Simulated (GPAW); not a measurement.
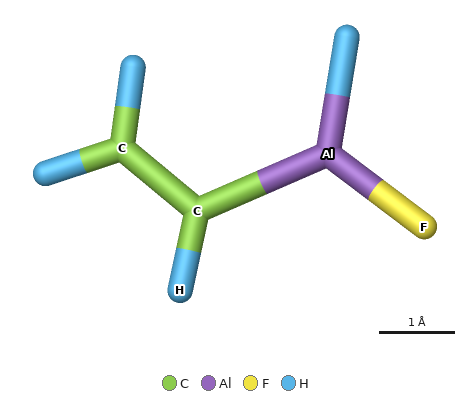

**Figure 1.** The structure (stick view, seen at a tilt). Sticks mark near contacts. Bond lengths as drawn: Al–C 1.93 Å, Al–F 1.65 Å, Al–H 1.58 Å, C–C 1.34 Å and C–H 1.09 Å.

Calculation of the molecule and its ions of C₂H₄AlF

- system: C₂H₄AlF
- method: PBE/real-space grid, scalar-relativistic datasets (GPAW 26.7.0)

The geometry comes from this level: PBE0-D4/def2-TZVP.

**The input (run.py)**
```python
from ase.io import read
from gpaw import GPAW

mol = read('molecule.xyz')
mol.center(vacuum=4.5)

energies = {}
for name, charge, unpaired in [('neutral', 0, 0), ('oxidised', 1, 1)]:
    mol.set_initial_magnetic_moments([unpaired / len(mol)] * len(mol))
    dft = GPAW(mode='fd',
               h=0.25,
               xc='PBE',
               charge=charge,
               occupations={'name': 'fermi-dirac', 'width': 0.0, 'fixmagmom': unpaired > 0},
               maxiter=100,
               symmetry='off',
               txt=f'{name}.txt')
    mol.calc = dft
    energies[name] = mol.get_potential_energy()
    print(f'{name:10} {energies[name]:12.5f} eV')

ip = energies['oxidised'] - energies['neutral']
print(f'Vertical IP = {ip:.3f} eV')
```

**File molecule.xyz**
```
8

C      0.611900     1.238300    -0.082900
C     -0.207300     0.389100     0.543300
Al    -0.435800    -1.365900    -0.215900
F     -1.430800    -2.467800     0.507700
H      1.139800     0.961500    -0.994300
H      0.802500     2.249300     0.272800
H     -0.698800     0.740100     1.449200
H      0.310600    -1.801800    -1.535700
```

Launch command:
```bash
python run.py
```

**What the program printed**
```
neutral       -40.57132 eV
oxidised      -30.36291 eV
Vertical IP = 10.208 eV
```

**Summary**

```csv
quantity,value
outcome,converged
ionisation energy,10.21 eV
hardware,"1 thread of Arm Neoverse V2, 24 GiB of memory available, shared host"
wall time,36 s
peak memory,0.53 GiB
```

**Remarks**

On so coarse a grid the energy depends on the position of the molecule, which gives spurious forces.
